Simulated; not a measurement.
```xyz
40
Lattice="9.2014 0.0000 0.0000 0.0000 11.2945 0.0000 0.0000 0.0000 4.0679" Properties=species:S:1:pos:R:3 pbc="T T T"
Zn    0.0000    0.0000    0.3840
Zn    4.6007    5.6472    0.3840
Zn    4.6007    0.0000    2.4179
Zn    0.0000    5.6472    2.4179
Zn    2.3003    2.8236    1.4010
Zn    6.9010    8.4709    1.4010
Zn    6.9010    2.8236    3.4349
Zn    2.3003    8.4709    3.4349
O     6.9049    4.3227    2.0016
O     2.3042    9.9700    2.0016
O     2.3042    4.3227    4.0356
O     6.9049    9.9700    4.0356
O     6.8971    1.3245    2.0016
O     2.2965    6.9718    2.0016
O     2.2965    1.3245    4.0356
O     6.8971    6.9718    4.0356
O     4.5968    1.4991    0.9846
O     9.1975    7.1464    0.9846
O     9.1975    1.4991    3.0186
O     4.5968    7.1464    3.0186
O     0.0039    4.1481    0.9846
O     4.6045    9.7954    0.9846
O     4.6045    4.1481    3.0186
O     0.0039    9.7954    3.0186
O     4.0637    4.2055    1.8195
O     8.6644    9.8528    1.8195
O     8.6644    4.2055    3.8534
O     4.0637    9.8528    3.8534
O     0.5370    1.4417    1.8195
O     5.1377    7.0890    1.8195
O     5.1377    1.4417    3.8534
O     0.5370    7.0890    3.8534
O     7.4380    1.3819    0.8025
O     2.8373    7.0291    0.8025
O     2.8373    1.3819    2.8365
O     7.4380    7.0291    2.8365
O     6.3640    4.2654    0.8025
O     1.7633    9.9126    0.8025
O     1.7633    4.2654    2.8365
O     6.3640    9.9126    2.8365
```

Space group Fdd2; a generated structure, not necessarily the stable one.

Method: DFT PBE, scalar-relativistic, plane waves, PAW.

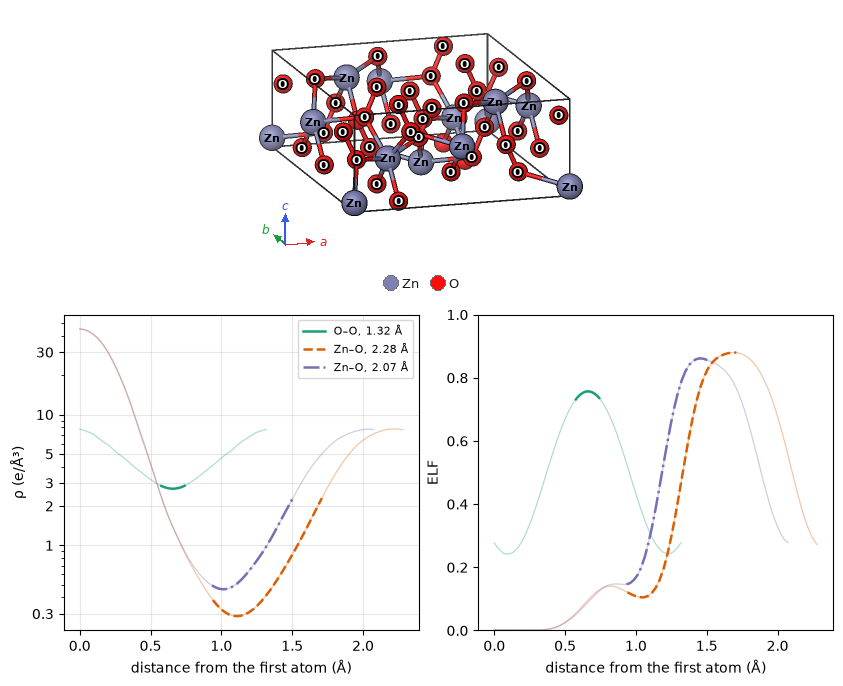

ZnO$_{4}$. Valence pseudo-density and electron localisation function along straight lines between neighbouring atoms. Thin, pale parts lie inside the atomic spheres. The structure is drawn too.

Core electrons are frozen (PAW), and the valence fields are smoothed inside the atomic spheres.

Q: Compare the contacts.

A: O–O (1.32 Å): ρ is about 2.7 e/Å³ halfway; the ELF peaks at about 0.75 between the atoms.
Zn–O (2.28 Å): ρ at the midpoint is about 0.29 e/Å³; the ELF peaks at about 0.90 in the valence shell of O, 0.6 Å from its nucleus, and drops to about 0.10 between the two atoms: no shared electron pair shows on this line.
Zn–O (2.07 Å): ρ is about 0.46 e/Å³ halfway; the ELF peaks at about 0.85 in the valence shell of O, 0.6 Å from its nucleus, and is about 0.20 at the midpoint (no localised pair shows between them).

Timing: the PBE single point behind this (10 atoms in its input) took 6.7 min of wall time on one thread of Intel Xeon at 2.5 GHz (Skylake/Cascade Lake), with a peak memory of 1.4 GiB. The command was `dft run input.yaml --threads 1 --pin off --max-ram 2560MiB --backend cpu --events-out ev --progress --plain --runs-dir out`. The host was shared, so the time is rough. The program was a development build.
